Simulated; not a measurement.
**InTe (GaSe-type monolayer): the G0W0 gap against the k mesh**

How dense a mesh does GW need for InTe (GaSe-type monolayer), and how does the time grow?

Method: G0W0 on PBE, plane waves, PAW; PAW set soft_1.

## 1. Starting point

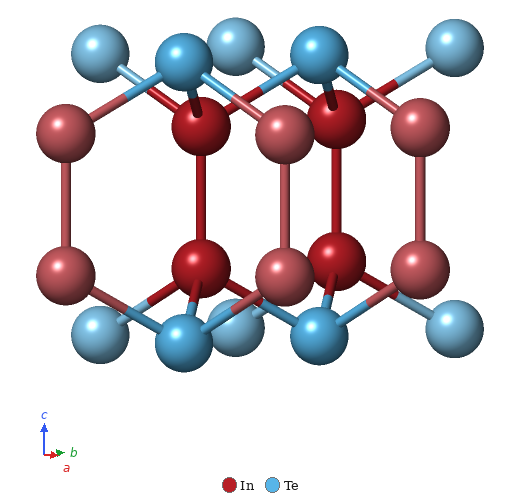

The cell as given, from the side, with the c axis up (indium red, tellurium blue). 1×2×1 cells are drawn. Some periodic images of atoms are drawn too.

The cell holds 4 atoms: 2 In and 2 Te. Its edges and angles: a = 4.388 Å, b = 4.388 Å, c = 34.400 Å, α = 90.0°, β = 90.0°, γ = 120.0°. Vacuum lies along c.

Coordinates:

```cif
data_structure
_symmetry_space_group_name_H-M 'P 1'
_symmetry_Int_Tables_number 1
_cell_length_a 4.3876
_cell_length_b 4.3876
_cell_length_c 34.4000
_cell_angle_alpha 90.000
_cell_angle_beta 90.000
_cell_angle_gamma 120.000
_cell_volume 573.52
loop_
_atom_site_label
_atom_site_type_symbol
_atom_site_fract_x
_atom_site_fract_y
_atom_site_fract_z
_atom_site_occupancy
In1 In 0.33333 0.66667 0.54102 1
In2 In 0.33333 0.66667 0.45898 1
Te3 Te 0.66667 0.33333 0.58115 1
Te4 Te 0.66667 0.33333 0.41885 1
```

The structure was relaxed with PBE. The runs that relaxed it are not among those shown. Spin-orbit coupling is left out unless a step names it. The Coulomb interaction is cut off across the vacuum.

## 2. The 3×3×1 mesh

Now the one-shot GW correction: screening in the RPA, then the self-energy of the levels asked for. This step takes PAW set soft_1 files.

input.yaml

```yaml
crystal:
  lattice:
    - [4.387624837, 0.0, 0.0]
    - [-2.1938124185, 3.7997945711, 0.0]
    - [0.0, 0.0, 34.4]
  atoms:
    - { symbol: In, position: [0.3333333333, 0.6666666667, 0.541019175] }
    - { symbol: In, position: [0.3333333333, 0.6666666667, 0.458980825] }
    - { symbol: Te, position: [0.6666666667, 0.3333333333, 0.5811509053] }
    - { symbol: Te, position: [0.6666666667, 0.3333333333, 0.4188490947] }
  periodic: [true, true, false]
kpoints:
  mp_grid: { grid: [3, 3, 1] }
hamiltonian:
  xc: pbe
  pseudopotentials: { kind: paw, paw: { folder: soft_1 } }
scf:
  occupations: { method: fixed }
gw:
  n_empty_bands: 698
  ecut_chi: 66.0
  qp_bands: [v2, c2]
  qp_kpoints: band_edges
  screening: { model: contour_deformation }
```

Command:

```bash
$ dft run input.yaml --threads 3 --pin off --max-ram 92160MiB --backend cuda --events-out ev --progress --plain --runs-dir out --devices 1 --max-vram 13GiB
```

Numbers of over 12 decimals in the logs are rounded to 6 here.

Log:

```text
GPUs: using 1 of 1 available (devices: 1).
Engine: dft, x86_64-unknown-linux-gnu
Pseudopotentials: kind: paw
Pseudopotential: In, paw, valence charge 13, recommended cutoff 420 eV (normal), soft_1/In.paw
Pseudopotential: Te, paw, valence charge 16, recommended cutoff 420 eV (normal), soft_1/Te.paw
Functional definition: PBE
  parameter kappa = 0.804
  parameter beta = 0.066725
  exchange = pbe_x(kappa = kappa, mu = beta*pi^2/3)
  correlation = pbe_c(beta = beta)
device memory: the entry about to start is reckoned to put 4.4 GiB on a device that reports 35.4 GiB free (of which the cap on the GPU budget leaves the run 13.0 GiB)
GPU FFT provider: cuFFT
GPU libraries: cuBLAS 13.8.2, cuFFT 12.4.0, cuSOLVER 12.3.4
Crystal: 4 atoms, lattice volume = 573.519 Å³
Basis set: ecut = 420 eV, 11293 PW (Γ)
Bands: 35, of which v1, the nominal top of the filled ones, is band 29 counted from 1 (28 counted from 0)
Symmetry: 12 space group operations
Space group: P-6m2 (ITA 187), of the structure as read, at distance tolerance 8.3e-5 Å
k-points: 3 of 9 (time reversal used)
Non-local potential: In, projectors of the file, l = 0: 2, l = 1: 2, l = 2: 2, l = 3: 1
Non-local potential: Te, projectors of the file, l = 0: 2, l = 1: 2, l = 2: 2, l = 3: 1
PAW form: soft (Blöchl's): semilocal exchange-correlation on the pseudo side does not see the compensation charge
PAW one-centre angular grid: In, 590 points (default); XC on 64 Gauss nodes
PAW one-centre angular grid: Te, 590 points (default); XC on 64 Gauss nodes
Initial density: superposition of atomic densities (neutral atoms: chi_scale 0, normalization atom)
Initial wavefunctions: pseudopotential atomic-orbital guess
GPU buffer pool allocated for 216000 grid points (all kernels)
GPU transforms: local potential and band sums: pruned to the plane-wave sphere, on 30×30×240
Functional: x = pbe(κ = 0.804, μ = 0.219515), c = pbe(β = 0.066725)
iter 1 solved again at ethr=1.88e-3 eV; its pass at ethr=3.10e-3 eV (dr2=1.09e0 eV) is discarded
SCF iter   1: F=—  HF=-25157.170698 eV  |F-HF|=—  |Δ(HF+E_count)|=         —  Δρ=1.08e-2  dr2=1.10e0  ethr=1.88e-3  ⟨swp⟩=1.0  Hψ=560  notcnv=0  defer=12
preconditioner: auto → Resta (q_TF=auto, 1.862 Å⁻¹)  ε∞=1.6  [insulator: Δε(μ)=1.437 eV  Ē_g=12.845 eV  n_scr=74 (ndim 8)  ℏωp=9.6 eV  f_vac=0.718  ε∞_Penn≈1.6  vacuum switching on, ρ_ref=1.2e-2 e/Å³]
SCF iter   2: F=—  HF=-25156.994655 eV  |F-HF|=—  |Δ(HF+E_count)|=   1.76e-1  Δρ=5.91e-3  dr2=3.64e-1  ethr=1.88e-3  ⟨swp⟩=4.7  Hψ=197  notcnv=0  defer=12
SCF iter   3: F=—  HF=-25156.993751 eV  |F-HF|=—  |Δ(HF+E_count)|=   9.04e-4  Δρ=3.30e-3  dr2=2.39e-1  ethr=6.28e-4  ⟨swp⟩=4.3  Hψ=217  notcnv=0  defer=12
SCF iter   4: F=—  HF=-25156.961322 eV  |F-HF|=—  |Δ(HF+E_count)|=   3.24e-2  Δρ=1.03e-3  dr2=5.52e-3  ethr=4.12e-4  ⟨swp⟩=3.0  Hψ=136  notcnv=0  defer=12
SCF iter   5: F=—  HF=-25156.963427 eV  |F-HF|=—  |Δ(HF+E_count)|=   2.10e-3  Δρ=3.10e-4  dr2=4.57e-4  ethr=9.51e-6  ⟨swp⟩=3.3  Hψ=221  notcnv=0  defer=12
SCF iter   6: F=—  HF=-25156.963494 eV  |F-HF|=—  |Δ(HF+E_count)|=   6.65e-5  Δρ=1.08e-4  dr2=4.69e-5  ethr=7.88e-7  ⟨swp⟩=3.3  Hψ=235  notcnv=0  defer=12
SCF iter   7: F=—  HF=-25156.963553 eV  |F-HF|=—  |Δ(HF+E_count)|=   5.87e-5  Δρ=3.75e-5  dr2=1.02e-5  ethr=8.09e-8  ⟨swp⟩=2.7  Hψ=208  notcnv=0  defer=12
SCF iter   8: F=—  HF=-25156.963551 eV  |F-HF|=—  |Δ(HF+E_count)|=   1.30e-6  Δρ=1.23e-5  dr2=1.02e-6  ethr=1.76e-8  ⟨swp⟩=2.3  Hψ=179  notcnv=0  defer=12
SCF iter   9: F=-25156.963551 eV  HF=-25156.963552 eV  |F-HF|=3.94e-8  |Δ(HF+E_count)|=   2.33e-7  Δρ=2.75e-6  dr2=6.25e-8  ethr=1.72e-10  ⟨swp⟩=20.3  Hψ=778  notcnv=0
SCF 1 converged in 9 iterations: F = -25156.963551 eV  dr2 = 6.25e-8
[...]
device memory: the entry about to start is reckoned to put 5.9 GiB (of the 5.9 GiB reckoned in all, the device holds 0.1 GiB already) on a device that reports 35.3 GiB free (of which the cap on the GPU budget leaves the run 12.9 GiB)
NSCF: frozen V_eff on 3 k-points
[...]
device memory: the entry about to start is reckoned to put 11.9 GiB on a device that reports 35.4 GiB free (of which the cap on the GPU budget leaves the run 13.0 GiB)
NSCF: frozen V_eff on 3 k-points
G₀W₀ screening: q 1/3
[... further progress lines ...]
device memory: the entry about to start is reckoned to put 1.4 GiB on a device that reports 35.2 GiB free (of which the cap on the GPU budget leaves the run 13.0 GiB)
NSCF: frozen V_eff on 1 k-points
SCF converged after 9 iterations
Free energy (F): -25156.963551 eV
Harris-Foulkes:  -25156.963552 eV  (|F-HF|=3.94e-8)
Internal energy: -25156.963551 eV  (E = F + TS)
E sigma→0 (E₀):  -25156.963551 eV
Fermi energy:    -5.394621 eV
--- Per-component energies (eV) ---
  E_band       = -1380.273184
  E_kinetic    = 779.344813
  E_local      = -114345.055613  (includes V_loc(G=0)·N_el)
  E_nonlocal   = 786.723843
  E_hartree    = 56563.988473
  E_xc         = -528.769651
  E_vxc        = -379.750535  (∫ρ·V_xc dr)
  E_paw        = -17762.750889  (= ΣΔE_a)
  E_vpaw       = -1349.495519  (= ΣTr[D̂ρ^β])
  E_aug_tail   = 0.000497  (compensation charges beyond the density's cutoff)
  E_ewald      = 49349.554976
  E_smearing   = -0.000000  (= −TS)
  E_closure    = 0.000000  (closes the sum)
  Σ components = -25156.963551   (vs F -25156.963551, Δ=0.00e0)
--- Band table (eV) ---
  k-point 0: bands = [... 25 lower, -5.7563, -5.6446, -5.6446, -5.3946, -4.0165, -3.1423, -1.6197 (-1.6197°), -1.6197 (-1.6197°), ... 2 higher]
  k-point 1: bands = [... 25 lower, -6.8912, -6.5843, -6.3874, -5.8411, -3.4689, -3.2229, -1.3993, -1.3143, ... 2 higher]
  k-point 2: bands = [... 25 lower, -7.8823, -6.9510, -6.6407, -6.4530, -3.0630, -3.0056, -1.5056, -0.8801, ... 2 higher]
  ° read free of the cell's end (the report's vacuum.weakly_bound_levels)
--- G₀W₀: contour deformation, 6 samples at zero and on the imaginary axis and 1 off it, 9 q-points, 698 empty bands' worth ---
  eigenvalues of the whole cell's RPA ε∞ on this k-mesh (on a slab, of 1 + 4πα/V) = 1.2230, 5.0581, 5.0581; static W/v taken at q = 0 is 0.376592
  bands read: the sum over 727 bands ends inside a degenerate multiplet in 1 slot, whose members it reads at an even weight; the widest, k=0: bands 727 to 728 (counted from 1) at 1/2 each
  gw.qp_kpoints: band_edges: 2 of 3 stored k-points solved, in 1 pass; an edge of the gap read off the rows below is read off those points alone
    valence top: of the k-points left out ik 2 came nearest to being solved in a further pass, in band 29 (counted from 1, as in the quasiparticle table): it holds the edge there only if its correction is more favourable than any solved in that band by at least 1.058 eV; those differ by 0.090 eV
    conduction bottom: of the k-points left out ik 2 came nearest to being solved in a further pass, in band 31 (counted from 1, as in the quasiparticle table): it holds the edge there only if its correction is more favourable than any solved in that band by at least 0.901 eV; those differ by 0.183 eV
    ik  band        ε_KS         Σx   Σc(E_QP)       V_xc       Z   E_QP_lin       E_QP  E_QP is
     0    28     -5.6446   -16.3948     1.6890   -14.3103  0.7075    -6.0470    -6.0400  root
     0    29     -5.3946   -13.5983     0.9298   -12.4078  0.7200    -5.6577    -5.6553  root
     0    30     -4.0165    -9.5204    -3.2053   -12.9556  0.7342    -3.7848    -3.7865  root
     0    31     -3.1423    -7.7927    -3.7966   -11.8931  0.7289    -2.8325    -2.8384  root
     1    28     -6.3874   -15.8298     1.8606   -13.5330  0.6975    -6.8336    -6.8236  root
     1    29     -5.8411   -14.1607     1.2159   -12.5937  0.7140    -6.1973    -6.1922  root
     1    30     -3.4689    -9.5285    -3.2857   -13.0707  0.7298    -3.2101    -3.2124  root
     1    31     -3.2229    -6.6115    -3.4293   -10.1613  0.7374    -3.1018    -3.1023  root
```

It took 23 s on 1 × NVIDIA H100 80GB HBM3 (shared by 6 runs) with 3 threads of AMD EPYC 7R13 (Zen 3), shared host; peak memory 1.9 GiB; 24 s of CPU time.

The column dr2 measures how far the density is from self-consistency, as an energy; F and HF (Harris–Foulkes) agree once it is small.

This step gave:

```yaml
bands_summed: 727
plane_waves_in_the_screening_matrix: 651
q_points_in_the_mesh: 9
g0w0_gap_on_the_mesh: 1.869 eV
k_of_the_valence_top: 0, 0, 0
k_of_the_conduction_bottom: 0, 0, 0
starting_gap_on_the_mesh: 1.378 eV
z_at_the_valence_top: 0.7200
z_at_the_conduction_bottom: 0.7342
least_direct_g0w0_gap_on_the_computed_points: 1.869 eV
```

The gap on the mesh goes from 1.38 eV to 1.87 eV, a correction of +0.49 eV. Between the two edge states, bare exchange in place of the xc potential would open the gap by 4.63 eV, and correlation takes back 4.14 eV.

## 3. The 6×6×1 mesh

A second mesh at equal bands and cutoff isolates the sampling error.

Edit input.yaml of step 2 so:

```diff
@@ -12,3 +12,3 @@
 kpoints:
-  mp_grid: { grid: [3, 3, 1] }
+  mp_grid: { grid: [6, 6, 1] }
 hamiltonian:
```

Log:

```text
GPUs: using 1 of 1 available (devices: 1).
[...]
GPU FFT provider: cuFFT
GPU libraries: cuBLAS 13.8.2, cuFFT 12.4.0, cuSOLVER 12.3.4
Crystal: 4 atoms, lattice volume = 573.519 Å³
Basis set: ecut = 420 eV, 11293 PW (Γ)
Bands: 35, of which v1, the nominal top of the filled ones, is band 29 counted from 1 (28 counted from 0)
[... 1 set-up line as in the run before ...]
[...]
k-points: 7 of 36 (time reversal used)
[...]
GPU buffer pool allocated for 216000 grid points (all kernels)
[...]
SCF iter   9: F=-25157.290211 eV  HF=-25157.290211 eV  |F-HF|=3.07e-8  |Δ(HF+E_count)|=   1.35e-9  Δρ=3.52e-6  dr2=6.45e-8  ethr=1.72e-10  ⟨swp⟩=21.4  Hψ=1756  notcnv=0
SCF 1 converged in 9 iterations: F = -25157.290211 eV  dr2 = 6.45e-8
[...]
NSCF: frozen V_eff on 7 k-points
[...]
G₀W₀ screening: q 1/7
[... further progress lines ...]
SCF converged after 9 iterations
[...]
0    28     -5.7344   -16.0322     1.2159   -14.3066  0.7303    -6.2528    -6.2441  root
     0    29     -5.4569   -13.9961     0.9777   -12.4408  0.7344    -6.0457    -6.0345  root
     0    30     -4.0774    -9.7468    -2.7924   -12.9852  0.7592    -3.6265    -3.6314  root
     0    31     -3.1981    -8.1379    -3.3241   -11.9053  0.7616    -2.7471    -2.7549  root
     1    28     -6.0151   -15.8199     1.3084   -13.9766  0.7267    -6.5602    -6.5499  root
     1    29     -5.4335   -14.3035     0.9981   -12.7269  0.7351    -6.0230    -6.0120  root
     1    30     -3.2797   -10.2823    -3.0461   -13.8503  0.7471    -2.7497    -2.7579  root
     1    31     -2.7545    -7.1725    -3.3779   -10.9306  0.7558    -2.3693    -2.3744  root
[...]
6    28     -6.7006   -13.9420     1.2727   -12.0312  0.7265    -7.3550    -7.3386  root
     6    29     -6.5220   -15.1518     1.7628   -12.7840  0.7014    -7.1453    -7.1269  root
     6    30     -3.1261    -9.7590    -3.2447   -13.5295  0.7454    -2.5916    -2.6004  root
     6    31     -3.0667    -6.1339    -3.0746    -9.4207  0.7586    -2.8533    -2.8546  root
[key lines of the parts left out:]
Free energy (F): -25157.290211 eV
Fermi energy:    -5.433473 eV
```

The job ended after 50 s (1 × NVIDIA H100 80GB HBM3 (shared by 6 runs) with 3 threads; peak memory 2.8 GiB).

This step gave:

```
bands summed                                 : 727
plane waves in the screening matrix          : 651
q-points in the mesh                         : 36
G0W0 gap on the mesh                         : 2.381 eV
k of the valence top                         : 0, 0.1667, 0
k of the conduction bottom                   : 0, 0, 0
starting gap on the mesh                     : 1.356 eV
Z at the valence top                         : 0.7351
Z at the conduction bottom                   : 0.7592
least direct G0W0 gap on the computed points : 2.403 eV
```

Against the run with 3×3×1 mesh, 698 empty bands, screening to 66 eV, PAW set soft_1 files, the gap moves by +0.51 eV, while the start moved by −0.02 eV. A band edge is found at another k point on this mesh.

## 4. The 9×9×1 mesh

Edit input.yaml of step 3 so:

```diff
@@ -12,3 +12,3 @@
 kpoints:
-  mp_grid: { grid: [6, 6, 1] }
+  mp_grid: { grid: [9, 9, 1] }
 hamiltonian:
```

Log:

```text
GPUs: using 1 of 1 available (devices: 1).
[...]
GPU FFT provider: cuFFT
GPU libraries: cuBLAS 13.8.2, cuFFT 12.4.0, cuSOLVER 12.3.4
Crystal: 4 atoms, lattice volume = 573.519 Å³
Basis set: ecut = 420 eV, 11293 PW (Γ)
Bands: 35, of which v1, the nominal top of the filled ones, is band 29 counted from 1 (28 counted from 0)
[... 1 set-up line as in the run before ...]
[...]
k-points: 12 of 81 (time reversal used)
[...]
1    31     -2.7077    -8.2725    -3.3724   -12.1246  0.7597    -2.2202    -2.2280  root
[...]
11    28     -6.7034   -13.9518     1.2501   -12.0320  0.7309    -7.3891    -7.3731  root
    11    29     -6.5256   -15.1574     1.7418   -12.7851  0.7063    -7.1757    -7.1561  root
    11    30     -3.1293    -9.7468    -3.2265   -13.5309  0.7500    -2.5631    -2.5718  root
    11    31     -3.0694    -6.1371    -3.0480    -9.4209  0.7641    -2.8322    -2.8336  root
[key lines of the parts left out:]
SCF converged after 9 iterations
Free energy (F): -25157.298637 eV
Fermi energy:    -5.407595 eV
```

Wall time 2.9 min (1 × NVIDIA H100 80GB HBM3 (shared by 6 runs) with 3 threads); peak memory 4 GiB.

This step gave:

```
bands summed                                 : 727
plane waves in the screening matrix          : 651
G0W0 gap on the mesh                         : 2.413 eV
k of the valence top                         : 0, 0.1111, 0
k of the conduction bottom                   : 0, 0, 0
starting gap on the mesh                     : 1.327 eV
least direct G0W0 gap on the computed points : 2.467 eV
```

Against the run with 6×6×1 mesh, 698 empty bands, screening to 66 eV, PAW set soft_1 files, the gap moves by +0.03 eV, while the start moved by −0.03 eV. A band edge is found at another k point on this mesh.

## 5. The meshes together

Times are wall times on 1 × NVIDIA H100 80GB HBM3 (shared by 6 runs) with 3 threads of AMD EPYC 7R13 (Zen 3), shared host, good to a factor of about two.

| mesh | points | irreducible | start (eV) | G0W0 (eV) | shift (eV) | mean of 1 + 4πα/V (set by the cell height) | time |
| --- | --- | --- | --- | --- | --- | --- | --- |
| 3×3×1 | 9 | 3 | 1.378 | 1.869 | +0.491 | 3.78 | 23 s |
| 6×6×1 | 36 | 7 | 1.356 | 2.381 | +1.024 | 2.60 | 50 s |
| 9×9×1 | 81 | 12 | 1.327 | 2.413 | +1.086 | 2.44 | 2.9 min |

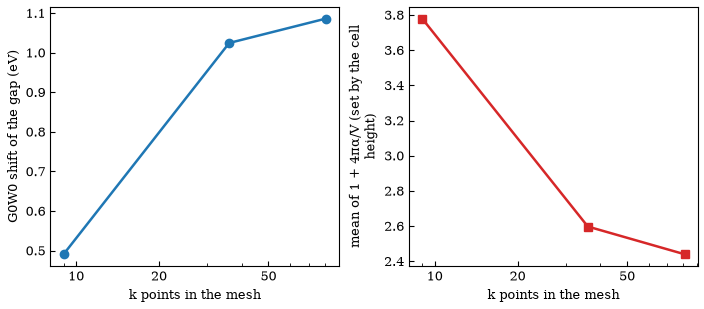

Shift and screening against the mesh.

## 6. Outcome

```
3×3×1    : 1.869 eV (shift +0.491)
6×6×1    : 2.381 eV (shift +1.024)
9×9×1    : 2.413 eV (shift +1.086)
settings : PBE start, 698 empty bands, 66 eV
```

**Reading.** The shift is +0.49 eV on 3×3×1 and +1.09 eV on 9×9×1. On 9×9×1 the edges lie at (0.000, 0.111, 0.000) and Γ, on 6×6×1 at (0.000, 0.167, 0.000) and Γ, so these two shifts belong to different pairs of states. The mean of 1 + 4πα/V (set by the cell height) ranges from 2.44 to 3.78 and ends at 2.44; the coarsest mesh overstates it. The starting gap changes too, by 0.05 eV, since the meshes hold different points and converge the density differently. From 9 to 81 points the time grows 7.5-fold. Bands and cutoff are modest here, so the values stand off the basis limit. The many-body steps are scalar-relativistic: spin-orbit coupling is not in them.

[Paths, hosts, dates, memory and timing lines, banners, echoed tables and standing remarks are left out of the program output.]

[Logs are printed without paths, hosts, clocks, repeated set-up lines and the standing remarks that a program may print on its own settings, such as how far it seeks lower states.]

[Runs of the session that timed out or met a known fault of the program may be left out.]

[Cells called generated may have been cut or substituted from an entry of the Crystallography Open Database or the Materials Project.]

[Hosts, paths, dates, database ids (printed as entryN), source tags and the programs' standing remarks are cut or masked in the printed files.]
